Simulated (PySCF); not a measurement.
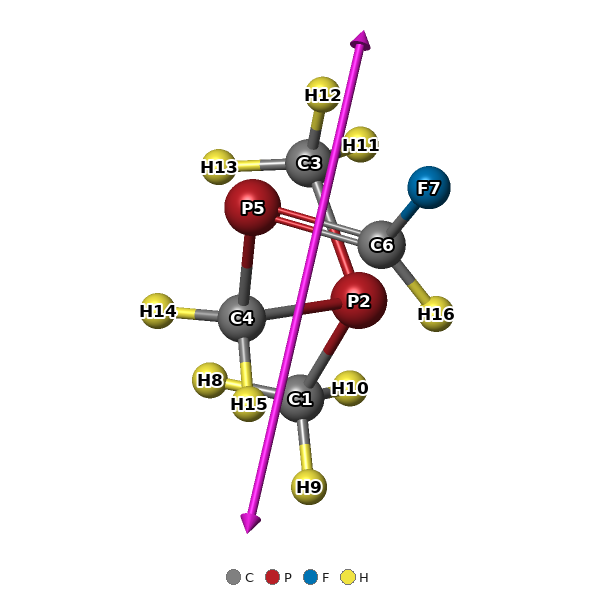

The double arrow shows the direction of the transition dipole to excited singlet state 5 (its length means nothing). The computed structure is the end point of a GFN2-xTB optimisation. No frequency run is at hand to confirm it as a minimum. Method: TDDFT CAM-B3LYP/def2-SVPD, vertical, gas phase, core orbitals frozen in the response (PySCF 2.14.0).

Give its energy, strength and character.

Answer. 6.57 eV (189 nm), oscillator strength 0.051, mainly HOMO → LUMO+1 (weight 0.52); transition dipole 1.43 D.

The geometry is semi-empirical. Around P such bond lengths and angles can be off by a tenth of an ångström or more and by several degrees, and values that hang on the shape move with them.

Run time: the TDDFT CAM-B3LYP/def2-SVPD run behind this (16 atoms in its input) took 63 s on one thread of Arm Neoverse V1, with a peak memory of 1 GiB. The host was shared with other jobs.
